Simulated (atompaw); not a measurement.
**Germanium: generating and testing a PAW (atompaw) potential**

Do these settings give a usable potential? It is generated, then checked for scattering, ghosts and hardness.

Method: atompaw 4.2.0.5, PBE, scalar-relativistic.

## (1) Starting point

The settings as typed:

```
element                 : germanium (Ge, Z = 32)
type                    : PAW
frozen core             : [Ar]
valence charge          : 14
reference configuration : 3d10 4s2 4p2
partial waves           : 4s (bound): rc 1.90 bohr; 4s channel at -0.2 Ry: rc 1.90 bohr; 4p (bound): rc 2.30 bohr; 4p channel at 4.75 Ry: rc 2.30 bohr; 3d (bound): rc 1.25 bohr; 3d channel at 0.05 Ry: rc 1.25 bohr
local potential         : bessel scheme, radius 1.75 bohr
core correction         : smooth core density matched at 1.45 bohr
augmentation charge     : sinc compensation charge, radius 1.90 bohr; PAW radius 2.30 bohr; waves and projectors: custom rrkj vanderbiltortho
```

## (2) Generation

Ge.input reads:

```
Ge 32
GGA-PBE scalarrelativistic loggrid 1500 logderivrange -4 5 226
4 4 3 0 0 0
4 1 2
0 0 0
c
c
c
v
c
c
v
v
2
2.30 1.90 1.75 1.45
y
-0.2
n
y
4.75
n
y
0.05
n
custom rrkj vanderbiltortho sinc
bessel
1.90
1.90
2.30
2.30
1.25
1.25
PWSCFOUT
UPFDX 0.0125d0 UPFXMIN -7.d0 UPFZMESH 32.d0
END
```

Launch:

```sh
atompaw < Ge.input > Ge.log
```

What the program wrote to the file Ge (summary file):

```text
 Completed calculations for Ge (AE)

 Exchange-correlation type: GGA, Perdew-Burke-Ernzerhof

 Radial integration grid is logarithmic 
 r0 =   2.6318935E-04 h =   8.4220592E-03   n =      1500 rmax =   8.0000000E+01

 Scalar relativistic calculation

 AEatom converged in  45 iterations
   nz     =  32.00
   delta  =       7.277161773879E-17

 All Electron Orbital energies:         
  n  l      occupancy      energy
  1  0      2.0000000E+00 -8.0563144E+02
  2  0      2.0000000E+00 -1.0082498E+02
  3  0      2.0000000E+00 -1.2383854E+01
  4  0      2.0000000E+00 -8.6224754E-01
  2  1      6.0000000E+00 -8.8103621E+01
  3  1      6.0000000E+00 -8.4979466E+00
  4  1      2.0000000E+00 -2.8630833E-01
  3  2      1.0000000E+01 -2.1543072E+00

 Total energy
   Total                    :    -4197.66637632372294

 ---
 Completed calculations for Ge (SC)

 Exchange-correlation type: GGA, Perdew-Burke-Ernzerhof

 Radial integration grid is logarithmic 
 r0 =   2.6318935E-04 h =   8.4220592E-03   n =      1500 rmax =   8.0000000E+01

 Scalar relativistic calculation

 SCatom converged in   3 iterations
   nz     =  32.00
   delta  =       1.432108483778E-17

 Valence Electron Orbital energies:         
  n  l      occupancy      energy
   4  0      2.0000000E+00 -8.6224754E-01
   4  1      2.0000000E+00 -2.8630833E-01
   3  2      1.0000000E+01 -2.1543072E+00

 Total energy
   Total                    :    -4197.66637632101083
   Valence                  :     -315.20932603732518

 PAW parameters: 
       lmax =            2
         rc =    2.3076483027943677     
        irc =         1079
   rc_shape =    1.9012227197117848     
    rc_vloc =    1.7624198546950836     
    rc_core =    1.4520095610576165     
   Vloc: truncated form - Vps(r)=A.sin(qr)/r for r<rc
   Projector type: RRKJ pseudization + Vanderbilt ortho.
   Sinc^2 compensation charge shape zeroed at   1.9012E+00

 Number of basis functions     6
 No.   n  nodes  l      Energy         Cp coeff         Occ
  1    4    3    0   -0.8622475E+00  0.2990187E+03  0.2000000E+01
  2  999    4    0   -0.2000000E+00  0.3117991E+02  0.0000000E+00
  3    4    2    1   -0.2863083E+00  0.1227850E+02  0.2000000E+01
  4  999    3    1    0.4750000E+01  0.8782625E+00  0.0000000E+00
  5    3    0    2   -0.2154307E+01 -0.5879248E+00  0.1000000E+02
  6  999    1    2    0.5000000E-01 -0.1427956E+01  0.0000000E+00

 Eigenvalues of overlap operator (in the basis of projectors):
    1        1.19458206E-01
    2        5.70138830E-01
    3        2.99395715E+00
    4        4.98172095E+00
    5        4.60019598E+01
    6        5.26981449E+02

 Orbital leakage outside PAW augmentation regions
   orb  is_core?  %out_of_sphere
   1 0    T           0.00
   2 0    T           0.00
   3 0    T           0.00
   4 0    F          34.94
   2 1    T           0.00
   3 1    T           0.01
   4 1    F          63.34
   3 2    F           0.46

 Summary of PAW energies
   Total valence energy     :   -315.20933191084089
   Smooth energy            :     61.52615311834036
   One center               :   -376.73548502918123
   Smooth kinetic           :     55.40030975540819
   Vloc energy              :      9.97349077627647
   Smooth exch-corr         :    -10.64999414154016
   One-center xc            :   -148.34372780049409
```

Wall time 5.2 s (1 thread of Intel Xeon 6975P-C, shared host).

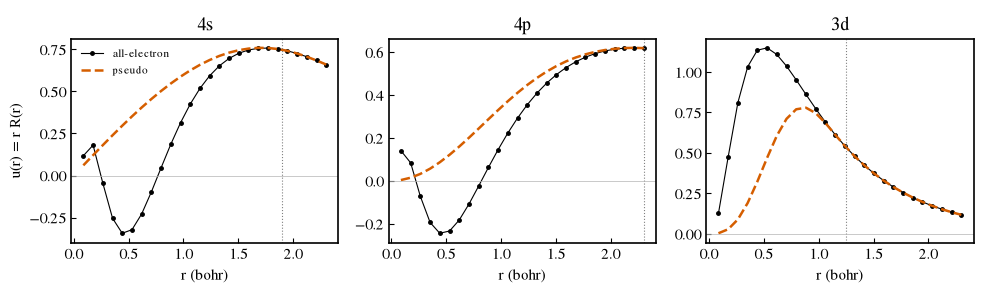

All-electron and pseudo partial waves (4s, 4p, 3d), with the matching radii dotted. The curves join 26 sampled radii, too few to resolve the innermost nodes.

## (3) Scattering by logarithmic derivatives

Taken from the files of the generation run. The phase is arctan(r·u′/u) with u = r·R, unwrapped, with energies in Ry. A pole is an energy at which the radial function vanishes at the test radius. The pseudo phase is shifted by a multiple of π to meet the all-electron one at the reference energy. Levels narrower than the energy grid can be missing from the poles. The last column is the largest difference on the grid between −1 and +1 Ry.

| channel | radius (bohr) | reference (Ry) | poles AE | poles PS | window around the reference with phases within 0.05 rad (Ry) | largest difference near zero (rad) |
| --- | --- | --- | --- | --- | --- | --- |
| s | 2.31 | -0.86 | 0.69 | 0.69 | below 4.2 | 0.000 |
| p | 2.31 | -0.29 | 1.99 | 1.98 | the whole range | 0.001 |
| d | 2.31 | -2.15 | -2.11, 4.27 | -2.11, 4.32 | the whole range | 0.000 |

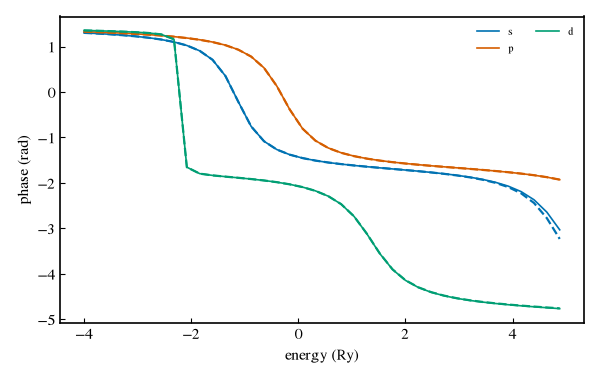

All-electron (solid) and pseudo (dashed) phases against energy.

## (4) Plane-wave convergence, by spherical Bessel functions

A separate test, outside the generator: the pseudo-atom's Hamiltonian at the reference potential is diagonalised in spherical Bessel functions j_l(qr) that vanish at 20 bohr, with q² up to the cutoff.

All-electron valence levels (Ry): 4s -0.8622, 4p -0.2863, 3d -2.1543. The lowest levels of each channel (Ry) by cutoff; the last column sums, over occupied levels, occupation times the distance from the level at 400 Ry. A positive value at high cutoff is not a bound level.

| cutoff (Ry) | s #1 | p #1 | d #1 | f #1 | Σ f·Δε (mRy) |
| --- | --- | --- | --- | --- | --- |
| 8 | -0.8615 | -0.2838 | 0.0442 | 0.1080 | 21992.2 |
| 21 | -0.8622 | -0.2863 | -1.3806 | 0.1080 | 7737.3 |
| 40 | -0.8623 | -0.2863 | -2.0760 | 0.1080 | 782.8 |
| 70 | -0.8623 | -0.2863 | -2.1531 | 0.1080 | 12.6 |
| 90 | -0.8623 | -0.2863 | -2.1535 | 0.1080 | 8.6 |
| 110 | -0.8623 | -0.2863 | -2.1541 | 0.1080 | 2.1 |
| 160 | -0.8623 | -0.2863 | -2.1543 | 0.1080 | 0.6 |
| 200 | -0.8623 | -0.2863 | -2.1543 | 0.1080 | 0.3 |
| 400 | -0.8623 | -0.2863 | -2.1543 | 0.1080 | 0.0 |

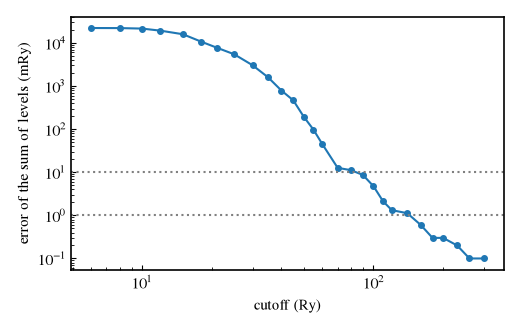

Occupation-weighted error of the valence levels against the cutoff; the dotted lines mark 10 and 1 mRy.

The sum stays within 10 mRy from 90 Ry and within 1 mRy from 160 Ry. The sum leaves out empty levels, which can need more. Ghost test: no level below the all-electron spectrum of its channel (s, p, d, f tested).

## (5) What came out

| quantity | value |
| --- | --- |
| cutoffs for 10 and 1 mRy, occupied levels | 90 Ry and 160 Ry |
| bound ghosts | none found |
| largest phase difference near zero energy, channels read | 0.001 rad |
| lowest eigenvalue of the overlap (Bessel basis) | 0.347 (d) |
| share of valence orbitals outside the PAW sphere | 4s 35 %, 4p 63 %, 3d 0 % |
| UPF file | written |

By its cutoff, 90 Ry for the looser tolerance, it is hard. The slowest occupied level is 3d: taken alone it needs 90 Ry to come within 1 mRy, against 10 Ry for 4p. It is free of bound ghosts as far as tested. Near zero energy the phases of the channels with partial waves agree within 0.001 rad. These are tests on the free atom; a crystal test is still owed.
